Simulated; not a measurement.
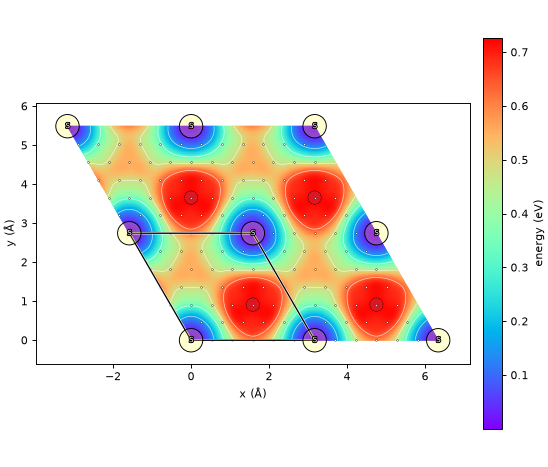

Energy landscape of S on a two-dimensional sheet of WS₂ of the 1T type (3 atoms of substrate and one adsorbate in a 1 × 1 cell). S is moved over the surface cell; relaxed at each place: the height of the adsorbate's atoms; substrate rigid; the origin of the map has the adsorbate above S2. Places are given modulo a cell vector. The map is drawn in real space over the plane of the surface. The grid has 6 × 6 points; 10 points were computed and 26 follow by symmetry. Energies: eV, counted from the lowest grid point. With one adsorbate in each 1 × 1 cell, its nearest image is 3.2 Å away, so neighbouring adsorbates interact. Method: DFT PBE+D3(BJ), scalar-relativistic, plane waves, PAW. Settings: cutoff 420 eV, k-mesh 9×9×1, gaussian smearing 0.1 eV, spin-polarised.

In the figure: a smooth colour map with a few white contour lines, dots at the grid points, labelled circles for the atoms of the top layer and small ones for the second layer, the outline of one cell of the 2 × 2 shown. Between grid points the surface is interpolated. 

> Describe this landscape.

The lowest grid point is at the top site over a surface S atom, (0/6, 0/6) of the cell vectors. The highest grid point, a threefold hollow over a second-layer W atom, (4/6, 2/6) of the cell vectors, lies 0.73 eV above the lowest. On the interpolated surface the easiest way out of the lowest well to its copy in the next cell or period passes a barrier of about 0.53 eV. At the lowest point the adsorbate has 1 S at 1.94 Å as nearest neighbours, at the highest 3 S at 3.27 Å. Its relaxed height above the top atom is 1.94 Å at the lowest and 2.71 Å at the highest point.

The input of one point:

```yaml
crystal:
  lattice:
    - [3.1686763787, 0.0, 0.0]
    - [-1.5843381894, 2.7441542403, 0.0]
    - [0.0, 0.0, 18.6857336998]
  atoms:
    - { symbol: W, position: [0.0, 0.0, 0.2993121351] }
    - { symbol: S, position: [0.3333333333, 0.6666666667, 0.3845572144] }
    - { symbol: S, position: [0.6666666667, 0.3333333333, 0.2140670559] }
    - { symbol: S, position: [0.3333333333, 0.6666666667, 0.4969424187], spin: 2.0 }
basis:
  ecutwfc: 420
kpoints:
  mp_grid: { grid: [9, 9, 1] }
hamiltonian:
  xc: pbe
  pseudopotentials: { kind: paw, paw: { folder: soft_1 } }
  dispersion: d3bj
scf:
  occupations: { method: gaussian, width: 0.1 }
output:
  forces: true
  eigenvalues: true
  populations: true
magnetization:
  spin_polarized: true
relax:
  adjacent_minimum: "off"
  f_tol: 0.025
  max_steps: 16
  constraints: [{ sites: [0, 1, 2] }, { sites: [3], fix: xy }]
efield:
  axis: 3
  dipole_correction: true
  ramp_width: 0.04
```

The whole map (10 points run) took 26 min on 1 thread of Arm Neoverse V2, on a shared host.
